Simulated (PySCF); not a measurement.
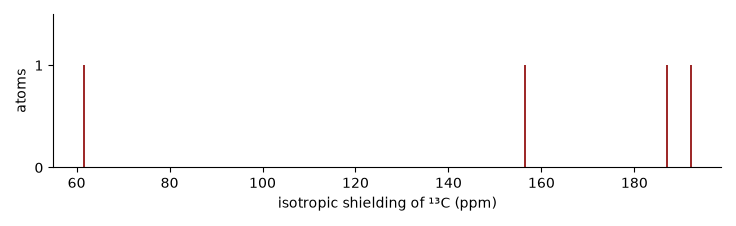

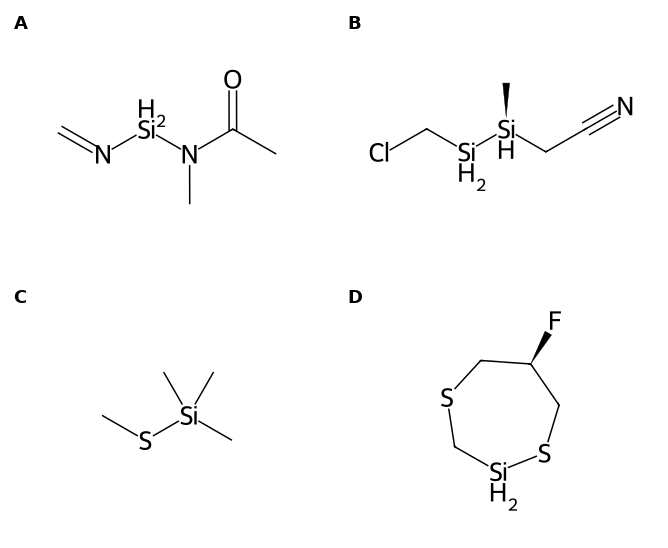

The sticks are computed shieldings of one of the molecules, for one fixed geometry (GFN2-xTB) with near-equal lines merged to their mean. Low shielding means a high chemical shift. Method: GIAO PBE0/pcSseg-1 NMR shielding, non-relativistic, gas phase (PySCF 2.14.0).

**Match the spectrum to a structure.**

B, `C[Si@@H](CC#N)[SiH2]CCl`. Its 4 C atoms give lines at 61.5, 156.5, 187.0, 192.2 ppm.

The geometry is semi-empirical. Around Si such bond lengths and angles can be off by a tenth of an ångström or more and by several degrees, and values that hang on the shape move with them.

Cost: 4 timed runs behind this (PBE0/pcSseg-1 NMR shielding; inputs of 17 to 18 atoms) took 80 s to 1.8 min of wall time each, on one thread of AMD EPYC or Intel Xeon at 2.5 GHz. The hosts were shared with other jobs.
